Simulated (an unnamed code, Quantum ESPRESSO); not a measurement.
# Ru(0001) under a row of overlayers, part 4 of 9

Which overlayers raise and which lower the work function of Ru(0001), and does electronegativity predict it?

Quantum ESPRESSO 7.5; plane-wave DFT, PBE, GBRV ultrasoft pseudopotentials; geometry by the unnamed code with PAW datasets.

So far. Step 4 (Projections on atomic orbitals, clean face): The atomic orbitals miss 0.1 % of the occupied states; for empty states the projections can miss much more. Step 5 (Relaxation with the unnamed code, Si overlayer): The relaxation lowers the energy by 2 meV an atom. Held were the atoms numbered 1 and 2; the forces quoted are those on the free ones.

## (6) SCF with pw.x, Si overlayer

Level of this step: plane-wave DFT, PBE, GBRV ultrasoft pseudopotentials (Quantum ESPRESSO 7.5).

Si.esm.in

```
&control
  prefix = 'Si.esm'
  outdir = './out'
  pseudo_dir = './pseudo'
  calculation = 'scf'
  tprnfor = .true.
/
&system
  ibrav = 0
  nat = 5
  ntyp = 2
  ecutwfc = 40
  ecutrho = 200
  occupations = 'smearing'
  smearing = 'mv'
  degauss = 0.02
  assume_isolated = 'esm'
  esm_bc = 'bc1'
/
&electrons
  conv_thr = 1e-07
  mixing_beta = 0.4
  electron_maxstep = 120
  mixing_mode = 'local-TF'
/
ATOMIC_SPECIES
  Ru  101.0700  ru_pbe_v1.2.uspp.F.UPF
  Si  28.0850  si_pbe_v1.uspp.F.UPF
CELL_PARAMETERS angstrom
  2.69999999998962 0.00000000000000 0.00000000000000
  1.34999999999481 2.33826859020899 0.00000000000000
  0.00000000000000 0.00000000000000 25.41520000000000
ATOMIC_POSITIONS crystal
  Ru  0.666666666667 0.666666666667 -0.166740280199
  Ru  -0.000000000000 -0.000000000000 -0.082601654499
  Ru  0.666666666667 0.666666666667 0.000944061844
  Ru  -0.000000000000 -0.000000000000 0.086911757596
  Si  0.333333333333 0.333333333333 0.166740280199
K_POINTS automatic
  12 12 1 0 0 0
```

Command:

```sh
OMP_NUM_THREADS=1 mpirun -n 4 pw.x -nk 4 -in Si.esm.in > Si.esm.out
```

What it wrote:

```text
[banner, memory and clock lines left out]
Program PWSCF v.7.5 starts

          URL

     Message from routine setup:
     using ibrav=0 with symmetry is DISCOURAGED, use correct ibrav instead

     G-vector sticks info

     bravais-lattice index     =            0
     lattice parameter (alat)  =       5.1023  a.u.
     unit-cell volume          =    1082.8001 (a.u.)^3
     number of atoms/cell      =            5
     number of atomic types    =            2
     number of electrons       =        68.00
     number of Kohn-Sham states=           41
     kinetic-energy cutoff     =      40.0000  Ry
     charge density cutoff     =     200.0000  Ry
     scf convergence threshold =      1.0E-07
     mixing beta               =       0.4000
     number of iterations used =            8  local-TF  mixing
     Exchange-correlation= SLA  PW   PBE  PBE
                           (   1   4   3   4   0   0   0)

     Effective Screening Medium Method
     Boundary Conditions: Vacuum-Slab-Vacuum
     total charge in unit cell        =   0.0000
     grid points for fit at edges     =        4

     celldm(1)=   5.102261  celldm(2)=   0.000000  celldm(3)=   0.000000
     celldm(4)=   0.000000  celldm(5)=   0.000000  celldm(6)=   0.000000

     crystal axes: (cart. coord. in units of alat)
               a(1) = (   1.000000   0.000000   0.000000 )
               a(2) = (   0.500000   0.866025   0.000000 )
               a(3) = (   0.000000   0.000000   9.413037 )

     reciprocal axes: (cart. coord. in units 2 pi/alat)
               b(1) = (  1.000000 -0.577350  0.000000 )
               b(2) = (  0.000000  1.154701  0.000000 )
               b(3) = (  0.000000  0.000000  0.106236 )

     PseudoPot. # 1 for Ru read from file:
     ./pseudo/ru_pbe_v1.2.uspp.F.UPF
     Pseudo is Ultrasoft + core correction, Zval = 16.0
     Generated by new atomic code, or converted to UPF format
     Using radial grid of  967 points,  6 beta functions with:
                l(1) =   0
                l(2) =   0
                l(3) =   1
                l(4) =   1
                l(5) =   2
                l(6) =   2
     Q(r) pseudized with  8 coefficients,  rinner =    1.300   1.300   1.300
                                                       1.300   1.300

     PseudoPot. # 2 for Si read from file:
     ./pseudo/si_pbe_v1.uspp.F.UPF
     Pseudo is Ultrasoft + core correction, Zval =  4.0
     Generated by new atomic code, or converted to UPF format
     Using radial grid of  899 points,  6 beta functions with:
                l(1) =   0
                l(2) =   0
                l(3) =   1
                l(4) =   1
                l(5) =   2
                l(6) =   2
     Q(r) pseudized with  8 coefficients,  rinner =    0.900   0.900   0.900
                                                       0.900   0.900

     atomic species   valence    mass     pseudopotential
     Ru               16.00   101.07000     Ru( 1.00)
     Si                4.00    28.08500     Si( 1.00)

      6 Sym. Ops. (no inversion) found

   Cartesian axes

     site n.     atom                  positions (alat units)
         1        Ru     tau(   1) = (   1.0000000   0.5773503  -1.5695324  )
         2        Ru     tau(   2) = (  -0.0000000  -0.0000000  -0.7775324  )
         3        Ru     tau(   3) = (   1.0000000   0.5773503   0.0088865  )
         4        Ru     tau(   4) = (   0.0000000   0.0000000   0.8181036  )
         5        Si     tau(   5) = (   0.5000000   0.2886751   1.5695324  )

     number of k points=    19  Marzari-Vanderbilt smearing, width (Ry)=  0.0200
                       cart. coord. in units 2pi/alat
        k(    1) = (   0.0000000   0.0000000   0.0000000), wk =   0.0138889
        k(    2) = (   0.0000000   0.0962250   0.0000000), wk =   0.0833333
        k(    3) = (   0.0000000   0.1924501   0.0000000), wk =   0.0833333
        k(    4) = (   0.0000000   0.2886751   0.0000000), wk =   0.0833333
        k(    5) = (   0.0000000   0.3849002   0.0000000), wk =   0.0833333
        k(    6) = (   0.0000000   0.4811252   0.0000000), wk =   0.0833333
        k(    7) = (   0.0000000  -0.5773503   0.0000000), wk =   0.0416667
        k(    8) = (   0.0833333   0.1443376   0.0000000), wk =   0.0833333
        k(    9) = (   0.0833333   0.2405626   0.0000000), wk =   0.1666667
        k(   10) = (   0.0833333   0.3367877   0.0000000), wk =   0.1666667
        k(   11) = (   0.0833333   0.4330127   0.0000000), wk =   0.1666667
        k(   12) = (   0.0833333  -0.6254628   0.0000000), wk =   0.1666667
        k(   13) = (   0.1666667   0.2886751   0.0000000), wk =   0.0833333
        k(   14) = (   0.1666667   0.3849002   0.0000000), wk =   0.1666667
        k(   15) = (   0.1666667  -0.6735753   0.0000000), wk =   0.1666667
        k(   16) = (   0.1666667  -0.5773503   0.0000000), wk =   0.0833333
        k(   17) = (   0.2500000  -0.7216878   0.0000000), wk =   0.0833333
        k(   18) = (   0.2500000  -0.6254628   0.0000000), wk =   0.1666667
        k(   19) = (   0.3333333  -0.5773503   0.0000000), wk =   0.0277778

     Dense  grid:    51901 G-vectors     FFT dimensions: (  24,  24, 225)

     Smooth grid:    37003 G-vectors     FFT dimensions: (  24,  24, 200)

     Initial potential from superposition of free atoms

     starting charge      63.9993, renormalised to      68.0000

     negative rho (up, down):  3.203E-01 0.000E+00
     Starting wfcs are   56 randomized atomic wfcs

     Self-consistent Calculation

     iteration #  1     ecut=    40.00 Ry     beta= 0.40
     Davidson diagonalization with overlap
     c_bands:  3 eigenvalues not converged
     c_bands:  5 eigenvalues not converged
     c_bands:  4 eigenvalues not converged
     c_bands:  5 eigenvalues not converged
     c_bands:  5 eigenvalues not converged
     ethr =  1.00E-02,  avg # of iterations = 20.1

     negative rho (up, down):  4.460E-01 0.000E+00

     total energy              =    -756.91804752 Ry
     estimated scf accuracy    <     657.42944849 Ry

     iteration #  2     ecut=    40.00 Ry     beta= 0.40
     Davidson diagonalization with overlap
     c_bands:  5 eigenvalues not converged
     c_bands:  4 eigenvalues not converged
     c_bands:  3 eigenvalues not converged
     ethr =  1.00E-02,  avg # of iterations = 26.6

     negative rho (up, down):  4.201E-01 0.000E+00

     total energy              =    -767.97751158 Ry
     estimated scf accuracy    <     275.75998312 Ry

     iteration #  3     ecut=    40.00 Ry     beta= 0.40
     Davidson diagonalization with overlap
[...]
-78.2371 -78.0675 -77.8537 -77.6795 -48.6698 -48.5791 -48.3226 -48.2740
   -48.0841 -48.0265 -47.8968 -47.8882 -47.7803 -47.6984 -47.6239 -47.4948
   -12.9512 -11.0942 -11.0399 -10.7262 -10.4239  -9.7907  -9.4234  -9.0442
    -8.3766  -7.6786  -7.2618  -6.6241  -6.6080  -6.1687  -5.3571  -5.2899
    -4.2592  -3.9891  -3.9794  -3.9405  -3.6813  -3.5217  -3.2698  -3.0235
    -2.2735

          k = 0.0000-0.5774 0.0000 (  4634 PWs)   bands (ev):

   -78.2284 -78.0607 -77.8469 -77.6725 -48.7171 -48.6117 -48.3538 -48.2921
   -48.0974 -48.0388 -47.9084 -47.8998 -47.7917 -47.7096 -47.6250 -47.5062
   -12.0184 -11.4173 -11.1205 -10.9109 -10.5564  -9.9783  -9.5112  -9.2821
    -8.6579  -7.7503  -7.4148  -6.6457  -6.4400  -5.9068  -5.2588  -5.0795
    -4.0355  -3.8491  -3.6181  -3.3909  -3.2532  -3.2099  -2.9918  -1.9511
    -1.4899

          k = 0.0833 0.1443 0.0000 (  4569 PWs)   bands (ev):

   -78.3314 -78.1429 -77.9292 -77.7561 -48.6225 -48.2240 -48.0253 -47.9398
   -47.8856 -47.7721 -47.7440 -47.6788 -47.6086 -47.5766 -47.4679 -47.3703
   -16.4006 -11.8637 -10.8010 -10.5984 -10.0881  -8.6420  -8.4687  -8.3143
    -7.9851  -7.7965  -7.4752  -7.3474  -7.2534  -7.2203  -6.9537  -6.7847
    -6.6117  -6.2445  -5.9691  -5.6873  -5.1404  -4.7921  -4.3355  -3.8144
    -3.2417

          k = 0.0833 0.2406 0.0000 (  4605 PWs)   bands (ev):

   -78.3041 -78.1208 -77.9073 -77.7338 -48.5697 -48.3029 -48.1330 -48.0033
   -47.9776 -47.8593 -47.7949 -47.7313 -47.6474 -47.6212 -47.5828 -47.4144
   -15.7123 -11.1316 -10.2330 -10.1182  -9.5596  -9.0701  -8.8675  -8.6232
    -8.3930  -8.0040  -7.7401  -7.3877  -7.1669  -6.9112  -6.7901  -6.5721
    -6.1887  -5.9258  -5.7221  -5.3959  -5.0449  -4.5530  -4.2285  -3.7054
    -2.4182

          k = 0.0833 0.3368 0.0000 (  4626 PWs)   bands (ev):

   -78.2724 -78.0954 -77.8818 -77.7080 -48.5282 -48.4511 -48.2449 -48.1031
   -48.0446 -47.9568 -47.8574 -47.7883 -47.7354 -47.6701 -47.6141 -47.4650
   -14.7191 -10.6859 -10.3083 -10.1124  -9.6734  -9.3657  -8.9333  -8.7758
    -8.3541  -7.8358  -7.6121  -7.3456  -7.0372  -6.7765  -6.5303  -6.0955
    -5.7716  -5.3308  -4.9914  -4.6711  -4.3757  -4.1342  -3.8672  -3.4871
    -2.4449

          k = 0.0833 0.4330 0.0000 (  4641 PWs)   bands (ev):

   -78.2446 -78.0734 -77.8597 -77.6855 -48.6051 -48.5393 -48.3035 -48.2250
   -48.1000 -47.9979 -47.9185 -47.8611 -47.7684 -47.7113 -47.6206 -47.5084
   -13.4870 -10.8149 -10.7202 -10.4294 -10.1200  -9.5705  -9.2061  -8.8422
    -8.2419  -7.8101  -7.2794  -7.0216  -6.7257  -6.5319  -5.7757  -5.6226
    -5.3149  -4.6695  -4.5208  -4.0534  -4.0100  -3.5772  -3.1382  -2.9521
    -2.2446

          k = 0.0833-0.6255 0.0000 (  4650 PWs)   bands (ev):

   -78.2284 -78.0607 -77.8469 -77.6725 -48.6894 -48.5891 -48.3327 -48.2804
   -48.1317 -48.0237 -47.9386 -47.8963 -47.7859 -47.7357 -47.6223 -47.5334
   -12.2276 -11.1365 -10.9152 -10.7114 -10.4102  -9.7938  -9.3481  -9.0968
    -8.6260  -7.8446  -7.3511  -7.1072  -6.3542  -6.1582  -5.6621  -5.1248
    -4.6686  -4.1420  -3.9789  -3.9323  -3.5843  -3.3680  -2.2960  -1.6224
    -1.0997

          k = 0.1667 0.2887 0.0000 (  4631 PWs)   bands (ev):

   -78.2767 -78.0988 -77.8852 -77.7115 -48.5269 -48.4072 -48.2343 -48.0644
   -48.0488 -47.9606 -47.8523 -47.7642 -47.7227 -47.6826 -47.6110 -47.4778
   -14.8776 -10.4639 -10.0454  -9.6356  -9.5749  -9.2725  -8.9874  -8.8174
    -8.5375  -8.0511  -7.8639  -7.7292  -7.3788  -6.9035  -6.6375  -6.3868
    -5.8729  -5.5310  -5.0096  -4.5946  -4.3626  -4.1342  -3.8290  -3.3865
    -1.7015

          k = 0.1667 0.3849 0.0000 (  4637 PWs)   bands (ev):

   -78.2490 -78.0768 -77.8631 -77.6890 -48.5400 -48.4981 -48.3042 -48.1603
   -48.1218 -48.0094 -47.9259 -47.8243 -47.7774 -47.7352 -47.6180 -47.5460
   -13.7661 -10.3210 -10.2506  -9.8784  -9.7472  -9.2644  -9.0721  -8.6631
    -8.3461  -8.0509  -7.7232  -7.5436  -7.1652  -6.9600  -6.7044  -5.8850
    -5.8086  -5.2347  -4.6079  -4.0271  -3.9149  -3.2343  -3.0194  -2.6629
    -2.1288

          k = 0.1667-0.6736 0.0000 (  4644 PWs)   bands (ev):

   -78.2285 -78.0607 -77.8469 -77.6725 -48.6206 -48.5376 -48.3172 -48.2364
   -48.1844 -48.0320 -47.9773 -47.8778 -47.8037 -47.7709 -47.6199 -47.5963
   -12.4871 -10.6255 -10.4517 -10.1787  -9.9678  -9.4037  -9.0312  -8.8195
    -8.4569  -8.1131  -7.6834  -7.3258  -7.0166  -6.4233  -6.1264  -5.8164
    -5.5998  -4.6872  -4.6091  -4.1851  -3.6779  -3.4015  -2.2350  -1.8915
    -1.0755

          k = 0.1667-0.5774 0.0000 (  4635 PWs)   bands (ev):

   -78.2210 -78.0548 -77.8409 -77.6664 -48.6533 -48.5565 -48.3155 -48.2661
   -48.2085 -48.0478 -47.9755 -47.9097 -47.8100 -47.7834 -47.6209 -47.6141
   -11.5751 -10.9097 -10.4787 -10.3525 -10.1655  -9.4990  -9.0624  -8.9629
    -8.7130  -7.9552  -7.7852  -7.4653  -6.8795  -6.2012  -6.0001  -5.6546
    -5.3609  -4.3850  -4.1966  -4.1654  -3.8370  -3.5241  -2.2938  -1.2180
     0.0204

          k = 0.2500-0.7217 0.0000 (  4627 PWs)   bands (ev):

   -78.2285 -78.0607 -77.8469 -77.6725 -48.5730 -48.5059 -48.3437 -48.2026
   -48.1797 -48.0857 -47.9643 -47.8689 -47.8305 -47.7703 -47.6452 -47.6119
   -12.5868 -10.3361 -10.1371  -9.7732  -9.4720  -9.2294  -9.1503  -8.6647
    -8.5412  -8.0251  -7.8358  -7.6835  -7.0432  -6.9516  -6.7225  -6.0763
    -5.6292  -4.9772  -4.7390  -4.2236  -3.6982  -3.3775  -3.0862  -1.8792
    -0.9276

          k = 0.2500-0.6255 0.0000 (  4632 PWs)   bands (ev):

   -78.2167 -78.0514 -77.8375 -77.6629 -48.5817 -48.5051 -48.3759 -48.2313
   -48.2073 -48.1264 -47.9941 -47.9001 -47.8552 -47.7831 -47.7079 -47.6141
   -11.3965 -10.4387 -10.0875  -9.7412  -9.5937  -9.3043  -9.0970  -8.9630
    -8.5950  -7.9991  -7.9417  -7.6798  -7.2143  -6.6444  -6.3630  -5.9910
    -5.8480  -4.8661  -4.5217  -4.4220  -4.0188  -3.6288  -3.4132  -0.8182
     0.8175

          k = 0.3333-0.5774 0.0000 (  4629 PWs)   bands (ev):

   -78.2123 -78.0481 -77.8340 -77.6595 -48.5181 -48.4720 -48.4644 -48.2436
   -48.1758 -48.1563 -48.0500 -47.8857 -47.8437 -47.8094 -47.7639 -47.6133
   -10.7884 -10.1623  -9.9119  -9.6832  -9.4746  -9.4023  -9.1674  -8.9064
    -8.8981  -7.8633  -7.8630  -7.6913  -7.1471  -7.1199  -6.2918  -6.1951
    -5.5952  -5.5397  -4.4361  -4.4304  -3.9862  -3.9492  -3.8578  -0.1514
     1.9109

     the Fermi energy is    -5.0669 ev

!    total energy              =    -786.52637172 Ry
     estimated scf accuracy    <       0.00000009 Ry
     smearing contrib. (-TS)   =       0.00086148 Ry
     internal energy E=F+TS    =    -786.52723319 Ry

     The total energy is F=E-TS. E is the sum of the following terms:
     one-electron contribution =   14819.92042982 Ry
     hartree contribution      =   -7429.73165892 Ry
     xc contribution           =    -108.01285827 Ry
     ewald contribution        =   -8068.70314582 Ry

     convergence has been achieved in  75 iterations

     negative rho (up, down):  3.128E-01 0.000E+00

     Forces acting on atoms (cartesian axes, Ry/au):

     atom    1 type  1   force =     0.00000000    0.00000000    0.02160384
     atom    2 type  1   force =    -0.00000000   -0.00000000   -0.01895539
     atom    3 type  1   force =     0.00000000    0.00000000   -0.00264482
     atom    4 type  1   force =     0.00000000    0.00000000    0.00074582
     atom    5 type  2   force =     0.00000000    0.00000000   -0.00002968

     Total force =     0.028872     Total SCF correction =     0.003336
     SCF correction compared to forces is large: reduce conv_thr to get better values

     XML data file, charge density, pseudopotentials, collected wavefunctions

Note: The following floating-point exceptions are signalling: IEEE_DIVIDE_BY_ZERO IEEE_UNDERFLOW_FLAG
Note: The following floating-point exceptions are signalling: IEEE_DIVIDE_BY_ZERO IEEE_UNDERFLOW_FLAG
Note: The following floating-point exceptions are signalling: IEEE_DIVIDE_BY_ZERO IEEE_UNDERFLOW_FLAG
Note: The following floating-point exceptions are signalling: IEEE_DIVIDE_BY_ZERO IEEE_UNDERFLOW_FLAG
```

Numbers from this step:

```
free energy                                                    : -10701.2364 eV
Fermi energy                                                   : -5.067 eV
vacuum line at the lower end of the cell, over the Fermi level : 5.080 eV
vacuum line at the upper end of the cell, over the Fermi level : 5.053 eV
```

The potential energy, planar mean oscillates, so the rows of the table below give means over windows of 2.15 Å about each position, cut where the curve ends. Its maxima inside the range that stand out by 2 % of the span (Å: eV): -3.2: -1.84, -1.0: -2.17, 1.1: -1.53, 3.3: -2.71. Its minima: -4.3: -48.2, -2.1: -48.8, 0.0: -49.0, 2.3: -48.6, 4.2: -17.4.

Electrostatic potential energy of an electron; zero at the Fermi level. The potential energy, planar mean by z; means over each step:

| z (Å) | potential energy, planar mean (eV) |
| --- | --- |
| -11.58 | 5.08 |
| -9.43 | 5.08 |
| -7.28 | 5.00 |
| -5.12 | -12.2 |
| -2.97 | -20.3 |
| -0.82 | -20.7 |
| 1.33 | -19.3 |
| 3.48 | -13.0 |
| 5.63 | 0.886 |
| 7.78 | 5.04 |
| 9.93 | 5.05 |
| 12.08 | 5.05 |

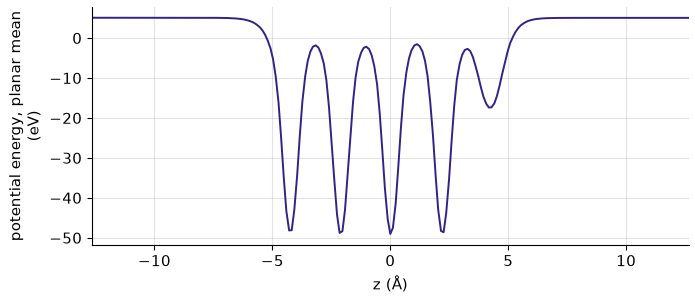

Potential energy, planar mean, plotted against z.

The covered face stands at 5.05 eV against 5.07 eV when clean.

Inside the slab this potential holds the local part of the pseudopotentials, which can be repulsive at the nuclei; only its value in the vacuum has a meaning of its own.

(Continued in part 5 of 9.)

[Logs are printed without paths, hosts, clocks, repeated set-up lines and the standing remarks that a program may print on its own settings, such as how far it seeks lower states.]

[Hosts, paths, dates, database ids (printed as entryN), source tags and the programs' standing remarks are cut or masked in the printed files.]

[Maps of the electrostatic potential energy from the unnamed code leave out the sawtooth potential of an applied field or a dipole correction, so their vacuum need not be flat; planar profiles and work functions include it.]
